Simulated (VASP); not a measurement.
# Ru under biaxial strain in the (0001) plane

Wanted: the elastic response of Ru to biaxial strain in the (0001) plane, with a fit that predicts a row left out.

Calculated with VASP 6.6.1; PBEsol; plane waves and PAW (Ru_pv), in the first sound run; inputs show where later runs differ.

### 1. The structure

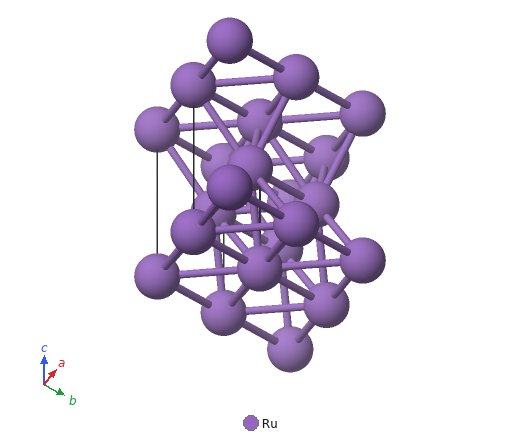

Start, viewed from a free direction; ruthenium purple. 2×2×1 cells are drawn. Some periodic images of atoms are drawn too.

### 2. Relax the crystal, PBEsol

The series starts from the cell that this level prefers, so that zero strain is near zero stress.

This step took 2 runs in a row; the last is shown.

Level: PBEsol; plane waves and PAW (Ru_pv).

Contents of INCAR:

```
SYSTEM = Ru
PREC = Accurate
ENCUT = 450
EDIFF = 1E-07
NELM = 120
ISMEAR = 1
SIGMA = 0.15
LREAL = .FALSE.
ALGO = Normal
GGA = PS
NBANDS = 20
LASPH = .TRUE.
LORBIT = 11
LWAVE = .FALSE.
LCHARG = .FALSE.
KPAR = 8
IBRION = 2
NSW = 40
ISIF = 3
EDIFFG = -0.005
POTIM = 0.4
```

Contents of POSCAR:

```
Ru
1.0
    2.6904849033      0.0000000000      0.0000000000
   -1.3452424516      2.3300282747      0.0000000000
    0.0000000000      0.0000000000      4.2469971279
Ru
2
Direct
    0.0000000000      0.0000000000      0.0000000000
    0.3333333333      0.6666666667      0.5000000000
```

Contents of KPOINTS:

```
Automatic mesh
0
Gamma
25 25 14
0 0 0
```

Potentials, in the order of the species: Ru_pv (PBE family, release 64).

Run with:

```console
$ mpirun -np 8 vasp_std
```

Output:

```text
[banner, memory and clock lines left out]
running    8 mpi-ranks, on    1 nodes
[...]
|                                                                             |
|           W    W    AA    RRRRR   N    N  II  N    N   GGGG   !!!           |
|           W    W   A  A   R    R  NN   N  II  NN   N  G    G  !!!           |
|           W    W  A    A  R    R  N N  N  II  N N  N  G       !!!           |
|           W WW W  AAAAAA  RRRRR   N  N N  II  N  N N  G  GGG   !            |
|           WW  WW  A    A  R   R   N   NN  II  N   NN  G    G                |
|           W    W  A    A  R    R  N    N  II  N    N   GGGG   !!!           |
|                                                                             |
|     For optimal performance we recommend to set                             |
|       NCORE = 2 up to number-of-cores-per-socket                            |
|     NCORE specifies how many cores store one orbital (NPAR=cpu/NCORE).      |
|     This setting can greatly improve the performance of VASP for DFT.       |
[...]
|     You enforced a specific xc type in the INCAR file but a different       |
|     [... a line on the potential file left out ...]
|     I HOPE YOU KNOW WHAT YOU ARE DOING!                                     |
|                                                                             |

 LDA part: xc-table for (Slater+PW92), standard interpolation
 POSCAR, INCAR and KPOINTS ok, starting setup
[...]
entering main loop
       N       E                     dE             d eps       ncg     rms          rms(c)
DAV:   1     0.263570375454E+03    0.26357E+03   -0.15699E+04 20824   0.138E+03
DAV:   2    -0.163578757323E+02   -0.27993E+03   -0.27219E+03 21420   0.435E+02
DAV:   3    -0.218848912720E+02   -0.55270E+01   -0.54830E+01 24012   0.684E+01
DAV:   4    -0.219300650452E+02   -0.45174E-01   -0.45119E-01 25556   0.597E+00
[...]
DAV:  10    -0.203424910059E+02    0.16782E-04   -0.19016E-04 23364   0.140E-01    0.258E-02
DAV:  11    -0.203424929310E+02   -0.19251E-05   -0.49326E-06 24200   0.211E-02    0.157E-03
DAV:  12    -0.203424928906E+02    0.40407E-07   -0.25942E-07 21120   0.472E-03
   1 F= -.20342493E+02 E0= -.20342584E+02  d E =-.203425E+02
[...]
reached required accuracy - stopping structural energy minimisation
```

Elapsed: 27 s, on 8 MPI ranks of Intel Xeon Platinum 8559C (Emerald Rapids), shared host; peak memory 2.2 GiB.

The logs omit lines about the potential files and the build; timing stands in the text.

From OUTCAR (step 2):

```text
  Total        0.0009592      0.0009592      0.0036007      0.0000000      0.0000000      0.0000000
  in kB        0.0577212      0.0577212      0.2166817      0.0000000      0.0000000      0.0000000
  external PRESSURE =       0.1107080 kB  Pullay stress =       0.0000000 kB

 POSITION                                       TOTAL-FORCE (eV/Angst)
 -----------------------------------------------------------------------------------
      0.00000      0.00000      0.00000        -0.000000     -0.000000      0.000000
     -0.00000      1.55335      2.12350         0.000000      0.000000      0.000000
 -----------------------------------------------------------------------------------
    total drift:                                0.000000     -0.000000     -0.000000

  FREE ENERGIE OF THE ION-ELECTRON SYSTEM (eV)
  ---------------------------------------------------
  free  energy   TOTEN  =       -20.3424928906 eV

  energy  without entropy=      -20.3427655110  energy(sigma->0) =      -20.34258376

 reached required accuracy - stopping structural energy minimisation

[... 3 further parts left out ...]
[key lines of the parts left out:]
E-fermi :  13.0489
```

Numbers from this step:

* energy(sigma→0) of the program: -20.3426 eV
* stress, compression positive: xx, yy, zz 0.01, 0.01, 0.02 GPa
* volume: 26.624 Å³
* ionic steps: 1

### 3. Strain along the normal, PBEsol

One member in full: the plane is strained by 1.5 %, and the strain along the normal is moved by secant steps until the normal stress is under 0.012 GPa or five steps are spent; the atoms relax at each step.

This step took 4 runs, each at a new trial strain with the atoms of the one before; the last is shown.

Level: PBEsol; plane waves and PAW (Ru_pv).

INCAR, as its differences from that of step 2:

```diff
@@ -15,7 +15,7 @@
 LCHARG = .FALSE.
-KPAR = 8
-IBRION = 2
-NSW = 40
-ISIF = 3
-EDIFFG = -0.005
-POTIM = 0.4
+KPAR = 2
+IBRION = 1
+NSW = 25
+ISIF = 2
+EDIFFG = -0.004
+POTIM = 0.3
```

Contents of POSCAR:

```
Ru
1.0
    2.7308421770      0.0000000000      0.0000000000
   -1.3654210880      2.3649786990      0.0000000000
    0.0000000000      0.0000000000      4.2130075400
Ru
2
Direct
    0.0000000000      0.0000000000      0.0000000000
    0.3333333333      0.6666666667      0.5000000000
```

KPOINTS is that of step 2.

Run with:

```console
$ mpirun -np 2 vasp_std
```

Output:

```text
[banner, memory and clock lines left out]
running    2 mpi-ranks, on    1 nodes
[...]
[... a notice as in an earlier step ...]

 LDA part: xc-table for (Slater+PW92), standard interpolation
 POSCAR, INCAR and KPOINTS ok, starting setup
[...]
entering main loop
       N       E                     dE             d eps       ncg     rms          rms(c)
DAV:   1     0.264068231373E+03    0.26407E+03   -0.15706E+04 20832   0.137E+03
DAV:   2    -0.162934758718E+02   -0.28036E+03   -0.27262E+03 21472   0.434E+02
DAV:   3    -0.218837346848E+02   -0.55903E+01   -0.55451E+01 23880   0.685E+01
DAV:   4    -0.219297629492E+02   -0.46028E-01   -0.45988E-01 25972   0.599E+00
[...]
DAV:  11    -0.203174504000E+02   -0.26426E-05   -0.52550E-06 24376   0.217E-02    0.177E-03
DAV:  12    -0.203174502425E+02    0.15745E-06   -0.18719E-07 16252   0.403E-03    0.116E-03
DAV:  13    -0.203174501851E+02    0.57439E-07   -0.23677E-08 14836   0.172E-03
   1 F= -.20317450E+02 E0= -.20317682E+02  d E =-.203175E+02
 BRION: g(F)=  0.238E-48 g(S)=  0.000E+00
 reached required accuracy - stopping structural energy minimisation
```

Run time: 84 s. Hardware: 2 MPI ranks; peak memory 0.54 GiB.

Parts of OUTCAR (step 3):

```text
  Total       -1.7012911     -1.7012911      0.0000936     -0.0000000     -0.0000000     -0.0000000
  in kB     -100.1781782   -100.1781782      0.0055131     -0.0000000     -0.0000000     -0.0000000
  external PRESSURE =     -66.7836144 kB  Pullay stress =       0.0000000 kB

 POSITION                                       TOTAL-FORCE (eV/Angst)
 -----------------------------------------------------------------------------------
      0.00000      0.00000      0.00000        -0.000000      0.000000      0.000000
      0.00000      1.57665      2.10650         0.000000      0.000000      0.000000
 -----------------------------------------------------------------------------------
    total drift:                                0.000000     -0.000000     -0.000000

  FREE ENERGIE OF THE ION-ELECTRON SYSTEM (eV)
  ---------------------------------------------------
  free  energy   TOTEN  =       -20.3174501851 eV

  energy  without entropy=      -20.3181463137  energy(sigma->0) =      -20.31768223

[... 2 parts as in an earlier step ...]

[... 2 further parts left out ...]
[key lines of the parts left out:]
E-fermi :  12.6615
```

This run gave:

* energy(sigma→0) of the program: -20.3177 eV
* stress, compression positive: xx, yy, zz -10.02, -10.02, 0.00 GPa
* ionic steps: 1

### 4. The table

The other members went through these steps as far as the tables show, with the same cutoff and, step by step, the same mesh; 32 runs are not shown. The session took 1.8 core hours (wall time by ranks) on a shared machine.

```tsv
in-plane strain (%)	strain along the normal (%)	in-plane stress, tension positive (GPa)	energy above the unstrained row (meV/atom)
-2.000	1.094	-16.529	26.595
-1.500	0.827	?	?
-1.000	0.556	-7.718	6.528
-0.500	0.278	-3.743	1.682
0	0.003	0.004	0.000
0.500	-0.268	3.533	1.329
1.000	-0.534	6.876	5.525
1.500	-0.800	10.018	12.452
2.000	-1.067	12.960	21.959
```

### 5. A fit to the known rows

Fitting a parabola to the 8 known rows (e: strain in %) gives stress = − 0.4491 e² + 7.352 e + 0.01248 in GPa; the residuals are 0.040 GPa r.m.s.

For the withheld row, e = -1.5, the fit gives -12.025 GPa.

### 6. Checking the prediction

The calculation gives -11.972 GPa, so the prediction is 0.053 GPa too low, within twice the residual of the fit.

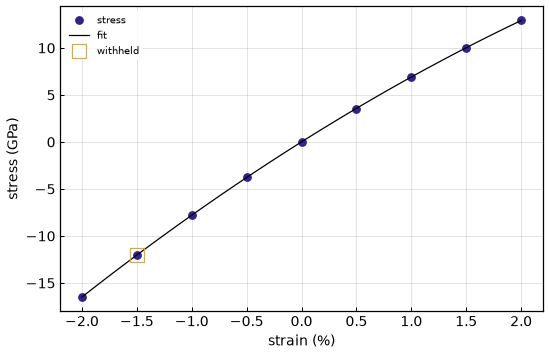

The rows, the fit and the withheld row.

Slopes at zero strain, from cubics through all rows: strain ratio -0.547, stress over strain 727 GPa. For (0001) the ratio is −2C₁₃/C₃₃.

### 7. Summary of results

```json
{"error of the predicted stress": "-0.053 GPa", "ratio of normal to in-plane strain": "-0.547", "biaxial modulus": "727 GPa"}
```

**Reading.** As a check, the curvature of the energy gives 724 GPa for the same modulus (energy per volume = M × strain²), 1 % from the slope of the stress. The energy also has a linear term worth 0.17 GPa that the stress column lacks, a mark of the finite basis or of the smearing. These are static values: temperature and zero-point motion are left out. In a metal the slopes also depend on mesh and smearing, which were held through the series.

[Lines on the potential files, build, host, timing and source positions are cut from VASP's logs without a mark.]

[Logs are printed without paths, hosts, clocks, repeated set-up lines and the standing remarks that a program may print on its own settings, such as how far it seeks lower states.]

[Hosts, paths, dates, database ids (printed as entryN), source tags and the programs' standing remarks are cut or masked in the printed files.]

[In band tables of VASP the shares of atoms and orbitals are scaled to a sum of 1 inside the atoms' spheres.]
